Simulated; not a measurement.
# Electron bands of SnSe

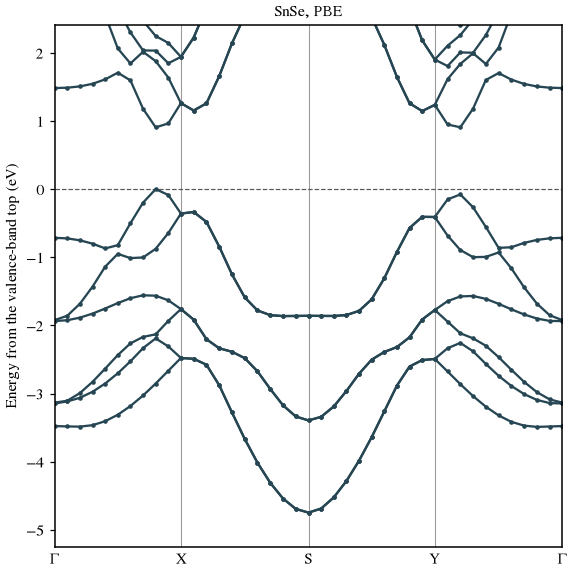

A single layer of SnSe with a rectangular cell, 2.7 Å from its lowest to its highest nuclei, with a = 4.347 Å and b = 4.302 Å in the plane. The bands below were taken from a PBE calculation by the program (a plane-wave cutoff of 420 eV and 6 × 6 × 1 k-points). Dots are the computed points. Zero is the top of the valence band.

Both band edges lie between X and Γ (about 20 % of the way from X) on this path. The gap is 0.91 eV and direct on this path, to within 0.01 eV. Another minimum, between Y and Γ (about 20 % of the way from Y), lies only 1 meV higher. The top valence bands (6 of them) reach down to −4.7 eV. PBE as a rule gives too small a gap, so the measured one is probably larger. Spin–orbit coupling is left out.

| point | highest filled (eV) | lowest empty (eV) | difference (eV) |
| --- | --- | --- | --- |
| Γ | −0.71 | 1.48 | 2.20 |
| X | −0.36 | 1.26 | 1.62 |
| S | −1.86 | 3.27 | 5.13 |
| Y | −0.41 | 1.24 | 1.65 |

Some of these levels lie outside the frame of the plot.

The run (SCF and bands, PBE, SnSe, 4 atoms, k-mesh 6×6×1, cutoff 420 eV) took 12 s on 1 × NVIDIA H100 80GB HBM3 (shared by up to 6 runs) with 3 threads of AMD EPYC 7R13 (Zen 3), shared host.
